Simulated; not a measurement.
```xyz
5

C    -0.8184   -0.7973   -2.3346
F    -0.3283   -0.6113   -3.5364
F    -1.2263    0.5320   -1.8079
Ge    0.4216   -0.3260   -0.8039
H    -1.7177   -1.4208   -2.3277
```

Geometry: PBE0-D3(BJ)/pcseg-1.

Theory: isolated molecule in a Gaussian basis; Kohn-Sham density functional theory, functional PBE0.

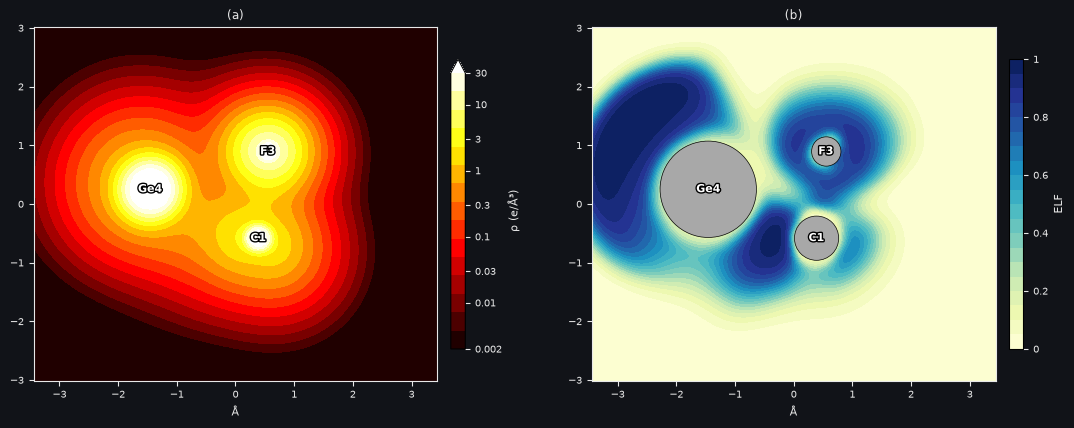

CHF2Ge (charge +1). (a) total electron density; (b) electron localisation function on the plane of atoms C1, Ge4 and F3. Grey discs cover the atomic cores in the ELF map.

Q: Read the bonding off the picture.

A:
- The section cuts through C, F and Ge sites.
- C–Ge (2.03 Å): ρ is about 0.79 e/Å³ halfway; the ELF peaks at about 0.95 in the valence shell of C, 0.7 Å from its nucleus, and is about 0.70 at the midpoint.
- Ge–F (2.11 Å): ρ is about 0.43 e/Å³ halfway; the ELF is about 0.15 at the midpoint.
- C–F (1.49 Å): ρ at the midpoint is about 1.6 e/Å³, with its minimum of 1.3 e/Å³ about 0.6 Å from C; the ELF peaks at about 0.80 between the atoms: a polar covalent bond.
- The ELF also peaks beside F3, away from the bonds: lone-pair regions.

The run behind this (5 atoms in its input) took 3.9 s (wall time) on one thread of Intel Xeon 6975P-C (Granite Rapids). The command was `dft run input.yaml --threads 1 --pin off --max-ram 2610MiB --events-out events.jsonl --progress --plain --runs-dir runs`. The host was shared, so the time is rough. The program was a development build.
